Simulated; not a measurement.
# TaCd4Rh: from a guess to a relaxed structure, part 2 of 2

The task: take a trial cell of TaCd4Rh to zero force and stress.

DFT PBE, scalar-relativistic, plane waves, PAW. Earlier steps stand in the parts before.

**5. Full relaxation**

The end of the coarse run is made exact in the group found at a tolerance of 0.06 Å and reduced to its primitive cell.

Input file input.yaml:

```yaml
crystal:
  lattice:
    - [4.9313754584, 0.0, 0.0]
    - [-2.4656877292, 4.2706964226, 0.0]
    - [0.0, 0.0, 10.8180343031]
  atoms:
    - { symbol: Ta, position: [0.0, 0.0, 0.5], spin: -0.11 }
    - { symbol: Cd, position: [0.3333333333, 0.6666666667, 0.5] }
    - { symbol: Cd, position: [0.6666666667, 0.3333333333, 0.5] }
    - { symbol: Cd, position: [0.0, 0.0, 0.7596668813] }
    - { symbol: Cd, position: [0.0, 0.0, 0.2403331187] }
    - { symbol: Rh, position: [0.0, 0.0, 0.0], spin: 1.11 }
basis:
  ecutwfc: 420
kpoints:
  mp_grid: { grid: [12, 12, 4] }
hamiltonian:
  xc: pbe
scf:
  occupations: { method: gaussian, width: 0.1 }
output:
  forces: true
  stress: true
  eigenvalues: true
  populations: true
  write_density: true
  write_potential: true
  elf: true
  volumetric_format: npy
magnetization:
  spin_polarized: true
relax:
  adjacent_minimum: "off"
  f_tol: 0.01
  max_steps: 80
  cell: { stress_tol: 0.05 }
```

The run is started by

```console
dft run input.yaml --threads 1 --pin off --max-ram 2560MiB --backend cpu --events-out ev --progress --plain --runs-dir out
```

The log of the run, shortened:

```text
Warning: RAYON_NUM_THREADS=1 ignored (pool sized by the plan → 1); use --threads N
[...]
Pseudopotentials: kind: paw
Pseudopotential: Ta, paw, valence charge 13, recommended cutoff 420 eV (normal), Ta.paw
Pseudopotential: Cd, paw, valence charge 20, recommended cutoff 420 eV (normal), Cd.paw
Pseudopotential: Rh, paw, valence charge 17, recommended cutoff 420 eV (normal), Rh.paw
Functional definition: PBE
[...]
Crystal: 6 atoms, lattice volume = 227.832 Å³
Basis set: ecut = 420 eV, 4447 PW (Γ), exchange–correlation on 72×72×150 points (8 copies of the dense FFT grid, shifted against one another)
Bands: 67, of which v1, the nominal top of the filled ones, is band 55 counted from 1 (54 counted from 0)
Symmetry: 24 space group operations
Space group: P6/mmm (ITA 191), of the structure as read, at distance tolerance 6.1e-5 Å
[...]
  cell:  # Å, volume = 229.1233 Å³
    - [4.9304710723494045, 0.0, 0.0]
    - [-2.4652355361747023, 4.269913201278887, 1.1222412617456986e-35]
    - [0.0, 2.8427317853151717e-35, 10.88332928903656]
  atoms:
    - { symbol: Ta, position: [2.139787671838259e-34, 1.2722506057165372e-36, 0.5] }
    - { symbol: Cd, position: [0.33333333333333337, 0.6666666666666669, 0.5] }
    - { symbol: Cd, position: [0.6666666666666667, 0.33333333333333337, 0.5] }
    - { symbol: Cd, position: [-4.664574075945581e-34, 8.024965359135087e-37, 0.7591138616226907] }
    - { symbol: Cd, position: [-4.660463727834804e-34, 1.6245661580688095e-36, 0.24088613837730927] }
    - { symbol: Rh, position: [1.5071841921785014e-34, 1.2722506057165372e-36, 0.0] }
--- Löwdin populations: 6 sites ---
  site symbol       q [e]    m [muB]
     0     Ta     13.9333    -0.0324
     1     Cd     19.2036     0.0007
     2     Cd     19.2036     0.0007
     3     Cd     19.4532    -0.0023
     4     Cd     19.4532    -0.0023
     5     Rh     17.4775     1.3180
  spilling = 0.011596 (of n_electrons = 110.000000)
```

Wall time 5.9 min (1 thread of Intel Xeon 6975P-C (Granite Rapids), shared host); peak memory 1.3 GiB.

The steps of the relaxation:

```
step  energy from step 1 (eV/cell)  largest force component (eV/Å)  pressure (GPa)  volume (Å³)
   1                        0.0000                          0.0828            0.21       227.83
   2                       -0.0030                          0.0099            0.00       229.12
   3                       -0.0033                          0.0099            0.00       229.12
```

Step 1 is the start. Step 3 repeats the geometry before it on a plane-wave basis chosen anew for that cell, so its energy need not be comparable with the rows above.

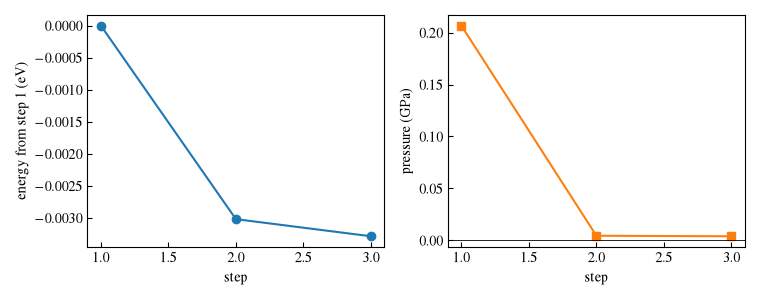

Energy and pressure along the relaxation.

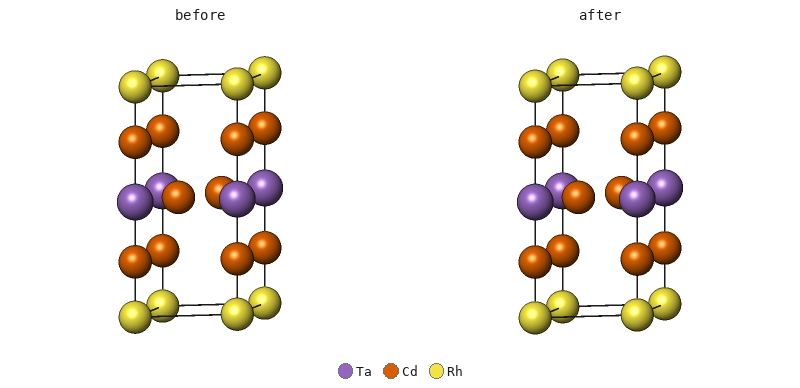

Before and after, at one scale. The change is too small to see at this scale.

|  | before | after | change |
| --- | --- | --- | --- |
| a (Å) | 4.931 | 4.930 | 0.0 % |
| b (Å) | 4.931 | 4.930 | 0.0 % |
| c (Å) | 10.818 | 10.883 | +0.6 % |
| volume (Å³/atom) | 37.97 | 38.19 | +0.6 % |
| shortest distance (Å) | 2.600 | 2.622 | +0.8 % |
| space group (0.01 Å) | P6/mmm | P6/mmm | same |

The run keeps the 24 symmetry operations of the start, so it could not have lowered the symmetry.

Site by site:

| atom | moment in the atom's sphere (μB) | Löwdin electrons |
| --- | --- | --- |
| Ta1 | -0.02 | 13.93 |
| Cd2 | 0.00 | 19.20 |
| Cd3 | 0.00 | 19.20 |
| Cd4 | -0.01 | 19.45 |
| Cd5 | -0.01 | 19.45 |
| Rh6 | 1.04 | 17.48 |

The Löwdin counts miss 1.28 of the 110 electrons, which the atomic orbitals do not span, so they are no charges.

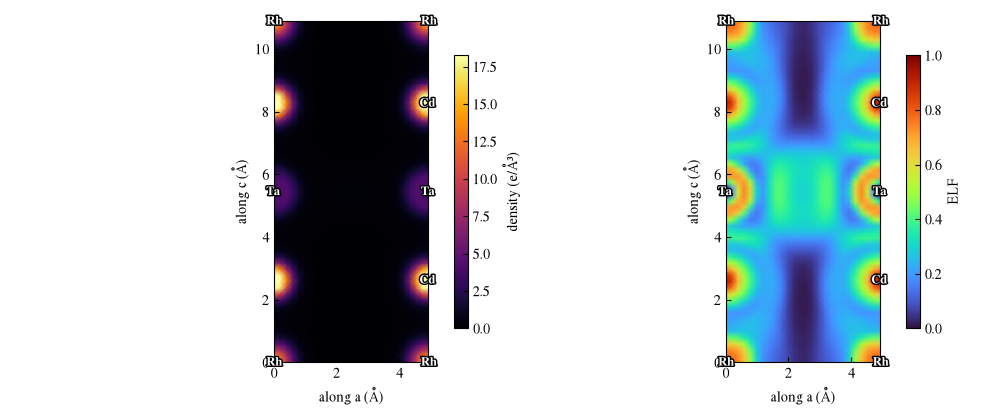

Density (left) and ELF (right) in a lattice plane of the grid's cell (edges 4.93 and 10.88 Å, at 0.000 of the third edge), which holds Ta and Cd and Rh. Only atoms in the plane are labelled; the density scale stops at 18.26 e/Å³. Both are smooth fields of the valence electrons: close to the nuclei they are not physical.

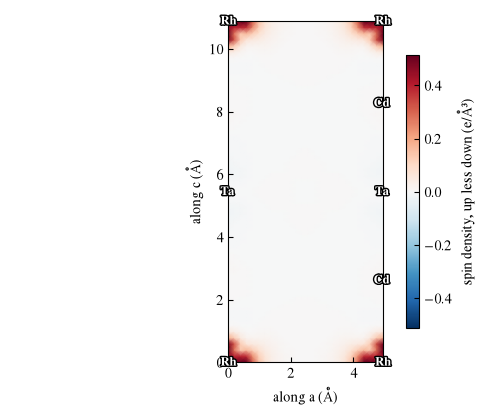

Spin density in a lattice plane of the grid's cell (edges 4.93 and 10.88 Å, at 0.000 of the third edge), which holds Ta and Cd and Rh.

**6. What came out**

The summary covers parts 1 to 2. Changes of volume or cell count from the first structure of part 1.

```
                              quantity                                                                        value
symmetry at the end (tolerance 0.05 Å)                                                 space group P6/mmm (No. 191)
                     conventional cell  a = 4.930 Å, b = 4.930 Å, c = 10.883 Å, α = 90.00°, β = 90.00°, γ = 120.00°
                                volume                                                                38.19 Å³/atom
              energy over the elements                                                                +1.26 eV/atom
                       gap on the mesh                                                                 none (metal)
                          total moment                                                                 1.25 μB/cell
```

**Reading.** The space group P6/mmm (No. 191) is kept, and the volume per atom grows by 74.5 % from the first guess. The formation energy is positive, so the separate elements lie lower. No finished test with a distortion of lower symmetry is shown, so the end may be a saddle point. Spin-orbit coupling is left out for Ta. Other magnetic orders were not searched.
